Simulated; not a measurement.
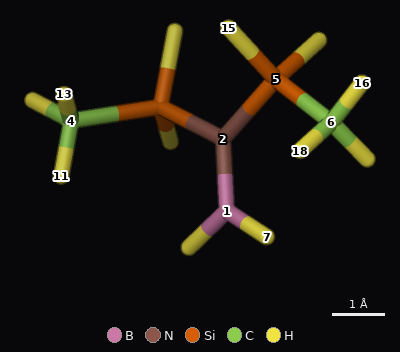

C2H12BNSi2, before the relaxation. The picture is a stick view, seen at a tilt.

The start comes from PBE-D4/def2-SVP.

Method: RKS PBE0-D4/def2-TZVP.

Input file:
```yaml
crystal:
  periodic: [false, false, false]
  atoms:
    - {symbol: B, position_ang: [-0.287752, -1.649365, -0.187203]}
    - {symbol: N, position_ang: [0.190296, -0.371902, 0.192206]}
    - {symbol: Si, position_ang: [1.754520, 0.155212, -0.515673]}
    - {symbol: C, position_ang: [1.573805, 0.486001, -2.357706]}
    - {symbol: Si, position_ang: [-0.682509, 0.733335, 1.298330]}
    - {symbol: C, position_ang: [-2.365139, 0.063416, 1.792912]}
    - {symbol: H, position_ang: [-1.355023, -2.074320, 0.221020]}
    - {symbol: H, position_ang: [0.386556, -2.337349, -0.942294]}
    - {symbol: H, position_ang: [2.796245, -0.895834, -0.252385]}
    - {symbol: H, position_ang: [2.144670, 1.418611, 0.208896]}
    - {symbol: H, position_ang: [1.260811, -0.436656, -2.887572]}
    - {symbol: H, position_ang: [2.536651, 0.826075, -2.791714]}
    - {symbol: H, position_ang: [0.812650, 1.271269, -2.543244]}
    - {symbol: H, position_ang: [0.175734, 0.964408, 2.515780]}
    - {symbol: H, position_ang: [-0.828613, 2.059662, 0.595083]}
    - {symbol: H, position_ang: [-2.863507, 0.794786, 2.461669]}
    - {symbol: H, position_ang: [-2.274360, -0.898191, 2.335655]}
    - {symbol: H, position_ang: [-3.012536, -0.097555, 0.908041]}
basis:
  gaussian: {orbitals: def2-TZVP}
hamiltonian: {xc: pbe0, dispersion: d4}
relax: {f_tol: 0.005, max_steps: 150}
```

Launched with:
```bash
dft run in.yaml --threads 4 --pin off --events-out ev --progress --plain --max-ram 11315MiB
```

### What does the optimiser find from here?

The largest move after the best rigid fit is that of H16, 0.10 Å. Largest moves by element: H 0.10 Å, C 0.07 Å, B 0.06 Å, Si 0.05 Å, N 0.03 Å. Near-neighbour distances that change, for instance: N2–Si3 1.796 → 1.760 Å, N2–Si5 1.791 → 1.756 Å, B1–H7 1.219 → 1.199 Å, Si3–C4 1.880 → 1.861 Å. Over 10 accepted moves (12 points after the start) the energy falls by 0.089 eV. Largest force component: 0.46 eV/Å at the start, 0.0017 eV/Å at the end. The line search rejected the trial steps at points 3, 11 of the run, counted from 0. The forces were under the threshold at step 9 (counted from 0), but the run went on from there.

Final geometry:

```xyz
18

B    -0.2570   -1.6747   -0.1367
N     0.2038   -0.3920    0.2035
Si    1.7241    0.1361   -0.5098
C     1.5223    0.5209   -2.3192
Si   -0.6559    0.7120    1.2650
C    -2.3401    0.0813    1.7344
H    -1.2950   -2.0961    0.2896
H     0.4048   -2.3592   -0.8728
H     2.7508   -0.9174   -0.3063
H     2.1373    1.3592    0.2339
H     1.2002   -0.3680   -2.8667
H     2.4673    0.8629   -2.7490
H     0.7759    1.3050   -2.4667
H     0.1693    0.9415    2.4823
H    -0.7706    2.0176    0.5557
H    -2.8342    0.8252    2.3655
H    -2.2770   -0.8534    2.2945
H    -2.9636   -0.0894    0.8546
```

After the run, drawn alike:

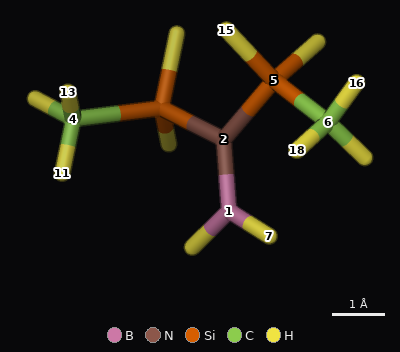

Timing: the PBE0-D4/def2-TZVP relaxation behind this (18 atoms in its input) took 93 s (wall time) on 4 threads of Arm Neoverse V1. The host was shared, so the time is rough. The program was a development build.
